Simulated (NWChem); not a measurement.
**Run report: SnHBrO, GW calculation (part 1 of 2)**

The run: GW calculation of SnHBrO. Method and program: G0W0 (BB1K)/SBKJC-VDZ, RKS, core potentials sbkjc ecp (NWChem 7.3.0).

The geometry comes from this level: PBE0-D4/def2-TZVP.

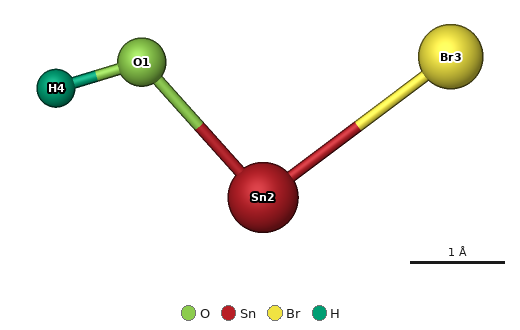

**Figure 1.** The structure as given in the input (ball-and-stick view, seen at an oblique angle; atoms are numbered from 1 in the order of the input). Sticks mark near contacts. Bond lengths as drawn: Br–Sn 2.52 Å, H–O 0.96 Å and O–Sn 1.97 Å.

The input
```
start brhosn
memory stack 880 mb heap 220 mb global 1100 mb
charge 0

geometry noautosym nocenter noautoz
O     -0.446300     0.542400    -0.727800
Sn    -0.328800    -0.563500     0.903900
Br     2.164200    -0.876400     0.756300
H     -1.333500     0.837200    -0.952800
end

basis
* library "sbkjc vdz ecp"
end

ecp
O library "sbkjc ecp"
Sn library "sbkjc ecp"
Br library "sbkjc ecp"
end

basis "ri basis" spherical bse
* library def2-SVP-RIFIT
end

dft
xc bb1k
grid fine
direct
iterations 100
mulliken
print medium
end

gw
method analytic
states alpha occ 5 vir 3
rpa
end

task dft gw
```

Hardware: 1 thread of AMD EPYC (Zen 5), 24 GiB of memory available, shared host.

Run as:
```bash
nwchem brhosn.nw > brhosn.out
```

What the program printed
```
Northwest Computational Chemistry Package (NWChem) 7.3.0
             --------------------------------------------------------

           Job information
           ---------------

    nwchem branch   = 7.3.0
    use scalapack   = T
    input           = brhosn.nw
    prefix          = brhosn.
    data base       = ./brhosn.db
    status          = startup
    nproc           =        1

           Memory information
           ------------------

    heap     =     28835840 doubles =      220.0 Mbytes
    stack    =    115343357 doubles =      880.0 Mbytes
    global   =    144179200 doubles =     1100.0 Mbytes (distinct from heap & stack)
    total    =    288358397 doubles =     2200.0 Mbytes
    verify   = yes
    hardfail = no

           Directory information
           ---------------------

  0 permanent = .
  0 scratch   = .

                                NWChem Input Module
                                -------------------

 Scaling coordinates for geometry "geometry" by  1.889725989
 (inverse scale =  0.529177249)

                             Geometry "geometry" -> ""
                             -------------------------

 Output coordinates in angstroms (scale by  1.889725989 to convert to a.u.)

  No.       Tag          Charge          X              Y              Z
 ---- ---------------- ---------- -------------- -------------- --------------
    1 O                    8.0000    -0.44630000     0.54240000    -0.72780000
    2 Sn                  50.0000    -0.32880000    -0.56350000     0.90390000
    3 Br                  35.0000     2.16420000    -0.87640000     0.75630000
    4 H                    1.0000    -1.33350000     0.83720000    -0.95280000

      Atomic Mass
      -----------

      O                 15.994910
      Sn               117.901800
      Br                79.916500
      H                  1.007825

 Effective nuclear repulsion energy (a.u.)     538.9459309122

            Nuclear Dipole moment (a.u.)
            ----------------------------
        X                 Y               Z
 ---------------- ---------------- ----------------
   102.8069519293  -101.4265070947   122.6248863168

            XYZ format geometry
            -------------------
     4
 geometry
 O                    -0.44630000     0.54240000    -0.72780000
 Sn                   -0.32880000    -0.56350000     0.90390000
 Br                    2.16420000    -0.87640000     0.75630000
 H                    -1.33350000     0.83720000    -0.95280000

 ==============================================================================
                                internuclear distances
 ------------------------------------------------------------------------------
       center one      |      center two      | atomic units |  angstroms
 ------------------------------------------------------------------------------
    2 Sn               |   1 O                |     3.73156  |     1.97466
    3 Br               |   2 Sn               |     4.75623  |     2.51689
    4 H                |   1 O                |     1.81714  |     0.96159
 ------------------------------------------------------------------------------
                         number of included internuclear distances:          3
 ==============================================================================

 ==============================================================================
                                 internuclear angles
 ------------------------------------------------------------------------------
        center 1       |       center 2       |       center 3       |  degrees
 ------------------------------------------------------------------------------
    2 Sn               |   1 O                |   4 H                |   114.83
    1 O                |   2 Sn               |   3 Br               |    94.59
 ------------------------------------------------------------------------------
                            number of included internuclear angles:          2
 ==============================================================================

 Summary of "ao basis" -> "" (cartesian)
 ------------------------------------------------------------------------------
       Tag                 Description            Shells   Functions and Types
 ---------------- ------------------------------  ------  ---------------------
 *                       sbkjc vdz ecp                on all atoms

                 ECP       "ecp basis" -> "" (cartesian)
                -----
  [basis functions not shown]

 Summary of "ri basis" -> "" (spherical)
 ------------------------------------------------------------------------------
       Tag                 Description            Shells   Functions and Types
 ---------------- ------------------------------  ------  ---------------------
 *                       def2-SVP-RIFIT               on all atoms

                                 NWChem GW Module
                                 ----------------

                                 NWChem DFT Module
                                 -----------------

                      Basis "ao basis" -> "ao basis" (cartesian)
                      -----
  [basis functions not shown]

 Summary of "ao basis" -> "ao basis" (cartesian)
 ------------------------------------------------------------------------------
       Tag                 Description            Shells   Functions and Types
 ---------------- ------------------------------  ------  ---------------------
 O                       sbkjc vdz ecp               4        8   2s2p
 Sn                      sbkjc vdz ecp               4        8   2s2p
 Br                      sbkjc vdz ecp               4        8   2s2p
 H                       sbkjc vdz ecp               2        2   2s

 Summary of "ao basis" -> "ao basis" (cartesian)
 ------------------------------------------------------------------------------
       Tag                 Description            Shells   Functions and Types
 ---------------- ------------------------------  ------  ---------------------
 O                       sbkjc vdz ecp               4        8   2s2p
 Sn                      sbkjc vdz ecp               4        8   2s2p
 Br                      sbkjc vdz ecp               4        8   2s2p
 H                       sbkjc vdz ecp               2        2   2s

  Caching 1-el integrals

            General Information
            -------------------
          SCF calculation type: DFT
          Wavefunction type:  closed shell.
          No. of atoms     :     4
          No. of electrons :    18
           Alpha electrons :     9
            Beta electrons :     9
          Charge           :     0
          Spin multiplicity:     1
          Use of symmetry is: off; symmetry adaption is: off
          Maximum number of iterations: 100
          This is a Direct SCF calculation.
          AO basis - number of functions:    26
                     number of shells:    14
          Convergence on energy requested:  1.00D-06
          Convergence on density requested:  1.00D-05
          Convergence on gradient requested:  5.00D-04

              XC Information
              --------------
                         BB1K Method XC Functional
                     Hartree-Fock (Exact) Exchange  0.420
                    Becke 1988 Exchange Functional  0.580
                         B95 Correlation Potential  1.000

             Grid Information
             ----------------
          Grid used for XC integration:  fine
          Radial quadrature: Mura-Knowles
          Angular quadrature: Lebedev.
          Tag              B.-S. Rad. Rad. Pts. Rad. Cut. Ang. Pts.
          ---              ---------- --------- --------- ---------
          O                   0.60       70          10.0       590
          Sn                  1.45      141          10.0       974
          Br                  1.15      140          11.0       974
          H                   0.35       60          12.0       590
          Grid pruning is: on
          Number of quadrature shells:   411
          Spatial weights used:  Erf1

          Convergence Information
          -----------------------
          Convergence aids based upon iterative change in
          total energy or number of iterations.
          Levelshifting, if invoked, occurs when the
          HOMO/LUMO gap drops below (HL_TOL):  1.00D-02
          DIIS, if invoked, will attempt to extrapolate
          using up to (NFOCK): 10 stored Fock matrices.

                    Damping( 0%)  Levelshifting(0.5)       DIIS
                  --------------- ------------------- ---------------
          dE  on:    start            ASAP                start
          dE off:    2 iters        100 iters           100 iters

      Screening Tolerance Information
      -------------------------------
          Density screening/tol_rho:  1.00D-10
          AO Gaussian exp screening on grid/accAOfunc:  14
          CD Gaussian exp screening on grid/accCDfunc:  20
          XC Gaussian exp screening on grid/accXCfunc:  20
          Schwarz screening/accCoul:  1.00D-08

      Superposition of Atomic Density Guess
      -------------------------------------

 Sum of atomic energies:         -36.22830818

      Non-variational initial energy
      ------------------------------

 Total energy =     -32.335054
 1-e energy   =    -100.778556
 2-e energy   =      44.424576
 HOMO         =      -0.289649
 LUMO         =      -0.046595

   Time after variat. SCF:      0.0

     ---------------------------------------------
      Total Density - Mulliken Population Analysis
     ---------------------------------------------

    Atom       Charge   Shell Charges
 -----------   ------   -------------------------------------------------------
    1 O    6     7.17   1.42  3.95  0.40  1.39
    2 Sn   4     2.77   1.63  0.71  0.41  0.02
    3 Br   7     7.56   1.73  4.39  0.22  1.22
    4 H    1     0.50   0.33  0.17
   Time prior to 1st pass:      0.0

 Grid_pts file          = ./brhosn.gridpts.0
 Record size in doubles =  12289        No. of grid_pts per rec  =   3070
 Max. records in memory =    145        Max. recs in file   = *********

           Memory utilization after 1st SCF pass:
           Heap Space remaining (MW):        0.00                 444
          Stack Space remaining (MW):      115.34           115343068

   convergence    iter        energy       DeltaE   RMS-Dens  Diis-err    time
 ---------------- ----- ----------------- --------- --------- ---------  ------
 d= 0,ls=0.0,diis     1    -33.2376552885 -5.73D+01  5.78D-02  5.12D-01     0.3
 d= 0,ls=0.0,diis     2    -33.0782018668  1.59D-01  3.26D-02  1.97D+00     0.4
 d= 0,ls=0.0,diis     3    -33.3222752119 -2.44D-01  7.71D-03  1.26D-02     0.6
 d= 0,ls=0.0,diis     4    -33.3244951645 -2.22D-03  2.66D-03  2.84D-03     0.8
 d= 0,ls=0.0,diis     5    -33.3251988346 -7.04D-04  1.49D-04  5.76D-06     1.0
  Resetting Diis
 d= 0,ls=0.0,diis     6    -33.3252004724 -1.64D-06  3.18D-05  1.89D-07     1.1
 d= 0,ls=0.0,diis     7    -33.3252005335 -6.11D-08  6.53D-06  7.86D-09     1.3

         Total DFT energy =      -33.325200533523
      One electron energy =     -102.014334890173
           Coulomb energy =       52.042689859081
    Exchange-Corr. energy =       -7.372481314261
 Nuclear repulsion energy =       24.018925811829

 Numeric. integr. density =       17.999999408818

     Total iterative time =      1.3s

                       DFT Final Molecular Orbital Analysis
                       ------------------------------------

 Vector    1  Occ=2.000000D+00  E=-1.079972D+00
              MO Center= -6.4D-01,  5.5D-01, -6.9D-01, r^2= 5.3D-01
   Bfn.  Coefficient  Atom+Function         Bfn.  Coefficient  Atom+Function
  ----- ------------  ---------------      ----- ------------  ---------------
     1      0.669339  1 O  s                  5      0.224498  1 O  s
    25      0.149685  4 H  s                  2     -0.139032  1 O  px
     9      0.093695  2 Sn s                 12     -0.048958  2 Sn pz
    26      0.046528  4 H  s                  4      0.037081  1 O  pz
    11      0.033115  2 Sn py

 Vector    2  Occ=2.000000D+00  E=-8.421005D-01
              MO Center=  2.0D+00, -8.5D-01,  7.7D-01, r^2= 1.1D+00
   Bfn.  Coefficient  Atom+Function         Bfn.  Coefficient  Atom+Function
  ----- ------------  ---------------      ----- ------------  ---------------
    17      0.848457  3 Br s                  9      0.122181  2 Sn s
    21      0.121712  3 Br s                 18     -0.090200  3 Br px
    10      0.079232  2 Sn px                 1     -0.025992  1 O  s

 Vector    3  Occ=2.000000D+00  E=-5.783593D-01
              MO Center= -2.9D-01,  1.9D-01, -2.4D-01, r^2= 2.2D+00
   Bfn.  Coefficient  Atom+Function         Bfn.  Coefficient  Atom+Function
  ----- ------------  ---------------      ----- ------------  ---------------
     9      0.494012  2 Sn s                  2      0.337370  1 O  px
     4      0.289165  1 O  pz                 3     -0.247706  1 O  py
    25     -0.206049  4 H  s                 17     -0.166234  3 Br s
    26     -0.146962  4 H  s                 18     -0.114147  3 Br px
    12     -0.105451  2 Sn pz                 6      0.089239  1 O  px

 Vector    4  Occ=2.000000D+00  E=-4.629073D-01
              MO Center= -6.2D-02, -1.2D-01,  1.7D-01, r^2= 3.5D+00
   Bfn.  Coefficient  Atom+Function         Bfn.  Coefficient  Atom+Function
  ----- ------------  ---------------      ----- ------------  ---------------
     9      0.542747  2 Sn s                  2     -0.413876  1 O  px
     1     -0.231175  1 O  s                 18     -0.229702  3 Br px
     5     -0.219002  1 O  s                  6     -0.180173  1 O  px
    25      0.145869  4 H  s                 17     -0.126846  3 Br s
    26      0.111628  4 H  s                 12      0.098540  2 Sn pz

 Vector    5  Occ=2.000000D+00  E=-3.940524D-01
              MO Center=  5.4D-01, -1.0D-01, -4.7D-03, r^2= 3.8D+00
   Bfn.  Coefficient  Atom+Function         Bfn.  Coefficient  Atom+Function
  ----- ------------  ---------------      ----- ------------  ---------------
    18      0.416571  3 Br px                 4      0.396898  1 O  pz
    10     -0.274600  2 Sn px                 2     -0.241267  1 O  px
     3     -0.224184  1 O  py                 8      0.190532  1 O  pz
    11      0.135629  2 Sn py                12     -0.135581  2 Sn pz
    17      0.124811  3 Br s                  6     -0.115980  1 O  px
```

Run time: the NWChem run behind this (4 atoms in its input) took 2.1 s of wall time on one thread of AMD EPYC 9B45 (Zen 5). The machine was shared, so the time is rough.
